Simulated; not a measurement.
Consider Nb$_{2}$SnAs$_{4}$.

```
Nb Sn As
1.0
     5.19195    0.00000    0.00000
     0.00000    5.19195    0.00000
     0.00000    0.00000   12.90863
Nb Sn As
4 2 8
Direct
  0.00000 0.00000 0.59636
  0.50000 0.50000 0.09636
  0.00000 0.00000 0.40364
  0.50000 0.50000 0.90364
  0.00000 0.00000 0.00000
  0.50000 0.50000 0.50000
  0.50000 0.00000 0.00000
  0.00000 0.50000 0.50000
  0.00000 0.50000 0.00000
  0.50000 0.00000 0.50000
  0.00000 0.00000 0.77916
  0.50000 0.50000 0.27916
  0.00000 0.00000 0.22084
  0.50000 0.50000 0.72084
```

Space group I4/mmm; a cell that goes back to a database of computed crystals (as listed there, or changed since), not necessarily the ambient phase; started from the K2MgH4-139 prototype, which need not be the ambient phase.

The calculation used an electronic-structure code, DFT, r2SCAN+rVV10, plane waves, PAW.

What can the converged valence pseudo-density and electron localisation function tell about the bonding?

Nb–As (2.36 Å): the density is about 0.69 e/Å³ at the midpoint; the ELF is about 0.45 at the midpoint.
Nb–Nb (2.49 Å): the density is about 0.54 e/Å³ at the midpoint; the ELF is about 0.25 at the midpoint: no shared electron pair shows on this line.
Sn–As (2.85 Å): ρ is about 0.3 e/Å³ halfway; the ELF is about 0.55 at the midpoint.

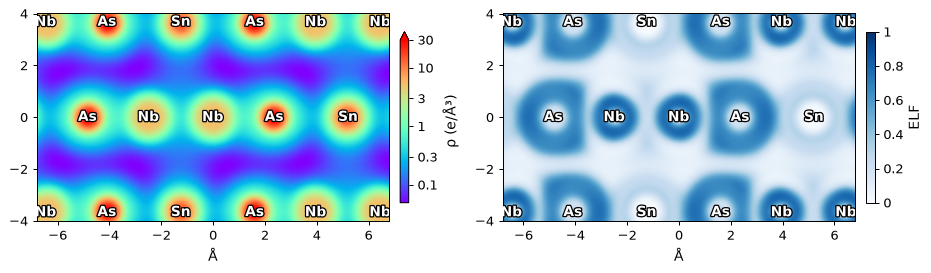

Computed valence pseudo-density and electron localisation function on the (110) plane of the conventional cell, in this order. 

The density is the valence pseudo-density of a PAW calculation; it isn't the true density close to the nuclei.

Timing: the r2SCAN+rVV10 relaxation behind this (7 atoms in its input) took 2.5 min on 4 threads of Arm Neoverse V1, with a peak memory of 2 GiB. Command: `dft run input.yaml --threads 4 --pin off --max-ram 4608MiB --backend cpu --events-out ev --progress --plain --runs-dir out`. The host was shared with other jobs. The program was a development build.
